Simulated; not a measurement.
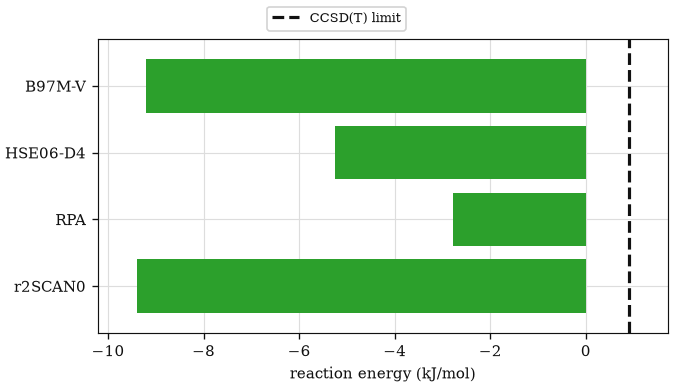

Electronic reaction energy of C₄H₁₀O₂ (COC(C)OC) + HF (F) → C₃H₇FO (COC(C)F) + CH₄O (CO) (SMILES in brackets) at several levels (functionals in def2-TZVPP unless a basis is named), isolated molecules at PBE0-D4 triple-zeta geometries, minima by their frequencies, no zero-point or thermal terms. The line is frozen-core CCSD(T) at the basis limit (MP2 extrapolated from triple and quadruple zeta, plus CCSD(T) less MP2 in a smaller set). RPA holds a correlation term that converges slowly with the basis, so part of the distance to the limit is basis error. No dispersion term is added to r2SCAN0.

What do zero-point energy and temperature add?

Answer. Zero-point change 4.9 kJ/mol; at 298.15 K and 1 bar the CCSD(T) limit plus thermal terms gives an enthalpy of reaction of 3.6 and a free energy of −4.0 kJ/mol (harmonic PBE0-D4 modes, ideal gas).

Give the values.

Answer.
| level | kJ/mol | less CCSD(T) limit |
| --- | --- | --- |
| B97M-V | −9.2 | −10.1 |
| HSE06-D4 | −5.3 | −6.2 |
| RPA | −2.8 | −3.7 |
| r2SCAN0 | −9.4 | −10.3 |
| CCSD(T) limit | 0.9 | 0.0 |

Caveats: one conformer of each flexible molecule.
